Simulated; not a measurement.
# Neighbours in MgTe, shell by shell

MgTe, cubic, space group F4̄3m (No. 216); a = 6.439 Å. The picture shows the structure after relaxing cell and atoms with PBEsol.

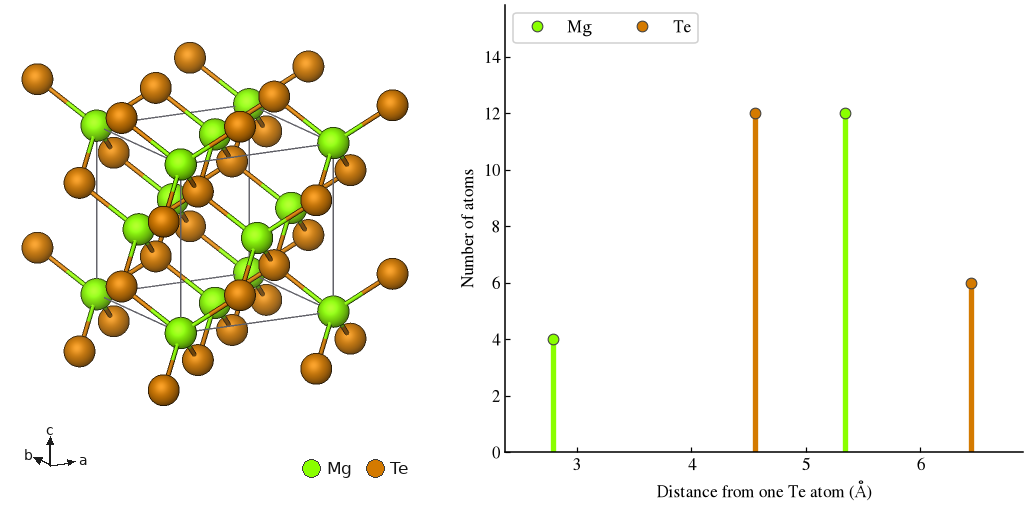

Counting outward from one Te, the atoms come in shells: 4 Mg at 2.79 Å, 12 Te at 4.55 Å, 12 Mg at 5.34 Å and 6 Te at 6.44 Å. A pair distribution function has its peaks at these distances, each broadened by the atoms' motion. The nearest other Te atoms lie 4.55 Å away, 1.63 times as far as the first shell.

```
distance (Å)  element  atoms
       2.788       Mg      4
       4.553       Te     12
       5.339       Mg     12
       6.439       Te      6
```

This arrangement was built for the calculation; it isn't taken from a measured crystal.

Measured cost: 5.6 s on 4 threads of Arm Neoverse N1, shared host (cell relaxation, PBEsol, MgTe, 2 atoms, k-mesh 8×8×8, cutoff 420 eV).
